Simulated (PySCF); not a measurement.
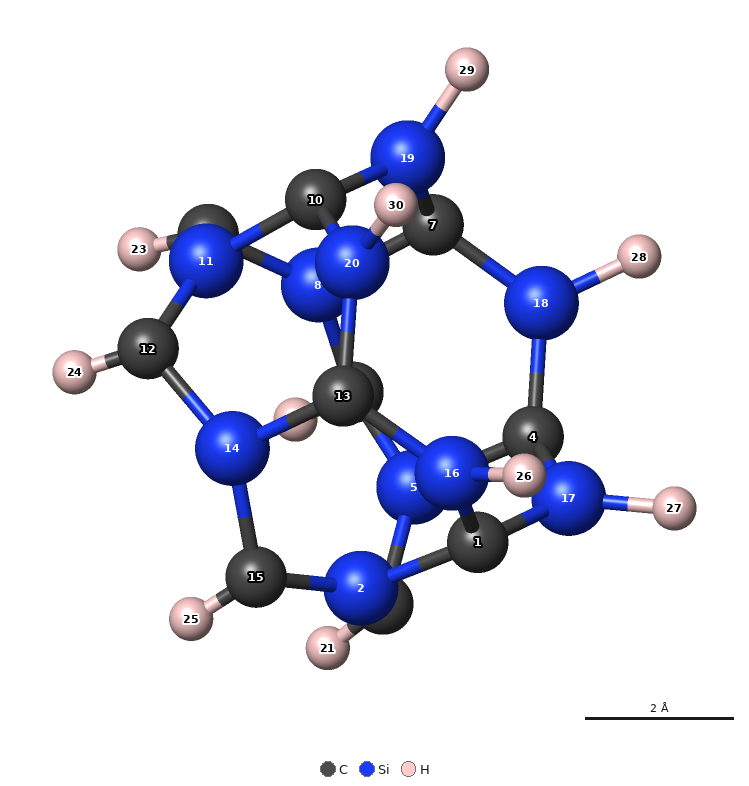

*The input geometry (ball-and-stick view, seen at a tilt; atoms are numbered from 1 in the order of the input).*

Bond lengths as drawn: C–H 1.09 Å, C–Si 1.82 to 1.91 Å and H–Si 1.48 Å.

## NMR shielding calculation of C₁₀H₁₀Si₁₀

C₁₀H₁₀Si₁₀ ((5,0) SiC nanotube piece), computed with GIAO KT3/pcSseg-1 NMR shielding, non-relativistic, gas phase (PySCF 2.14.0).

The run did not end well. The geometry comes from this level: GFN2-xTB.

Input file
```
{"job": {"kind": "nmr", "xc": "KT3", "basis": "pcSseg-1", "pop": false}, "charge": 0, "multiplicity": 1}
C      2.191267     1.594419     0.879300
Si     2.092893     1.521011    -1.021568
C      0.902738     2.778914    -1.633486
C     -0.838368     2.579671     0.875453
Si    -0.801014     2.460274    -1.026977
C     -2.367070     1.719164    -1.637358
C     -2.709518     0.003318     0.876766
Si    -2.586785     0.001528    -1.024593
C     -2.362533    -1.716341    -1.632741
C     -0.838504    -2.576690     0.879399
Si    -0.799055    -2.461134    -1.021769
C      0.903048    -2.780352    -1.633743
C      2.190414    -1.591795     0.877790
Si     2.092154    -1.520281    -1.023803
C      2.921189     0.000693    -1.634028
Si     2.690869     0.000785     1.610200
Si     0.831392     2.566324     1.606967
Si    -2.180251     1.587016     1.607827
Si    -2.179564    -1.580027     1.608594
Si     0.832056    -2.563233     1.608436
H      0.975352     2.998374    -2.698239
H     -2.551420     1.851996    -2.703203
H     -2.548501    -1.851816    -2.697634
H      0.972890    -2.999915    -2.698847
H      3.150446     0.001839    -2.699312
H      3.461377    -0.000999     2.876118
H      1.078240     3.297827     2.871062
H     -2.803812     2.033231     2.874924
H     -2.801486    -2.040314     2.872330
H      1.070944    -3.296347     2.872538
```

The first line tells a small driver script what to run in PySCF; the rest is the geometry in Å.

Machine: 1 CPU thread, shared host.

Launched with:
```bash
OMP_NUM_THREADS=1 python <driver script> task.json out
```

The program's output
```
start: PBE on a coarse grid of 31496 points
cycle   1  E = -3278.5172902647  dE =  3.082e+00  |g| = 1.788e+00  |ddm| = 6.535e+00
cycle   2  E = -3272.6866232595  dE =  5.831e+00  |g| = 4.096e+00  |ddm| = 9.158e+00
cycle   3  E = -3277.7279818900  dE = -5.041e+00  |g| = 1.999e+00  |ddm| = 9.352e+00
cycle   4  E = -3279.0119148758  dE = -1.284e+00  |g| = 9.656e-01  |ddm| = 3.946e+00
cycle   5  E = -3278.4921281055  dE =  5.198e-01  |g| = 1.410e+00  |ddm| = 3.070e+00
cycle   6  E = -3279.3317571555  dE = -8.396e-01  |g| = 5.528e-01  |ddm| = 2.762e+00
cycle   7  E = -3279.2761481945  dE =  5.561e-02  |g| = 5.756e-01  |ddm| = 2.526e+00
cycle   8  E = -3279.3617708492  dE = -8.562e-02  |g| = 3.992e-01  |ddm| = 1.859e+00
cycle   9  E = -3279.4064521361  dE = -4.468e-02  |g| = 2.543e-01  |ddm| = 2.499e+00
cycle  10  E = -3279.3775162201  dE =  2.894e-02  |g| = 3.631e-01  |ddm| = 2.293e+00
cycle  11  E = -3279.3446014739  dE =  3.291e-02  |g| = 4.247e-01  |ddm| = 1.585e+00
...
cycle 121  E = -3311.1381716849  dE = -1.746e-04  |g| = 2.384e-02  |ddm| = 2.908e-02
cycle 122  E = -3311.1383333205  dE = -1.616e-04  |g| = 2.118e-02  |ddm| = 2.624e-02
cycle 123  E = -3311.1384710491  dE = -1.377e-04  |g| = 2.012e-02  |ddm| = 2.590e-02
cycle 124  E = -3311.1386203001  dE = -1.493e-04  |g| = 1.903e-02  |ddm| = 2.680e-02
cycle 125  E = -3311.1387814586  dE = -1.612e-04  |g| = 1.645e-02  |ddm| = 3.746e-02
cycle 126  E = -3311.1389534633  dE = -1.720e-04  |g| = 9.689e-03  |ddm| = 2.697e-02
cycle 127  E = -3311.1390871240  dE = -1.337e-04  |g| = 7.537e-03  |ddm| = 2.499e-02
cycle 128  E = -3311.1392215088  dE = -1.344e-04  |g| = 6.828e-03  |ddm| = 2.498e-02
cycle 129  E = -3311.1393548167  dE = -1.333e-04  |g| = 6.704e-03  |ddm| = 2.553e-02
cycle 130  E = -3311.1394908446  dE = -1.360e-04  |g| = 7.284e-03  |ddm| = 2.601e-02
SCF not converged, last energy = -3311.1394908446
```

What the run reported

```csv
quantity,value
outcome,not converged
total energy,−3311.139491 hartree
HOMO,−4.51 eV
LUMO,3.30 eV
dipole moment,0.83 D
wall time,7.8 min
peak memory,0.66 GiB
```

What went wrong

The run did not converge. At least one of its steps failed, so the values that rest on that step are not results.

Hardware used: one thread of Arm Neoverse N1. The machine was shared with other jobs.
